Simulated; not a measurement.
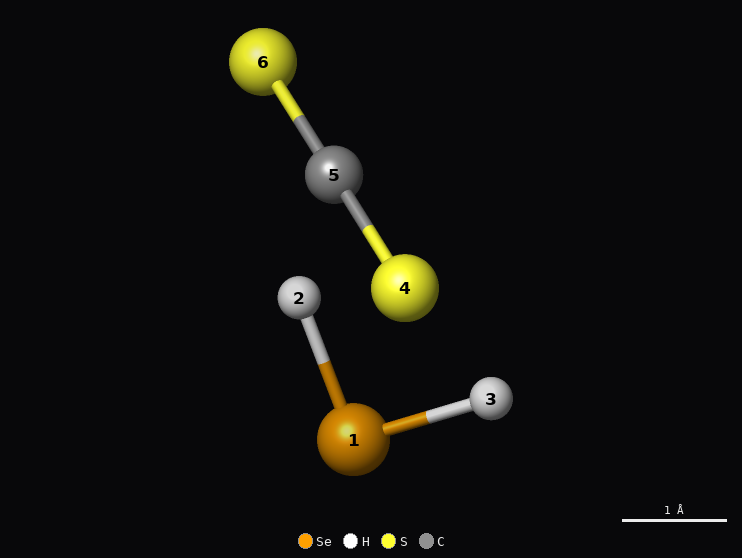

Numbered structure. The computed structure is the end point of a PBE-D4/def2-SVP optimisation. No frequency run is at hand to confirm it as a minimum.

Q: How are the neighbours of atom 5 arranged?

A: C5 has 2 neighbours (S4 at 1.57, S6 at 1.57 Å); the arrangement is linear.

Q: How are the neighbours of atom 1 arranged?

A: Se1 has 2 neighbours (H2 at 1.49, H3 at 1.48 Å); the arrangement is bent.

The run behind this (6 atoms in its input) took 3.1 s on 4 threads of AMD EPYC 9R45. The host was shared, so the time is rough. The program was a development build.
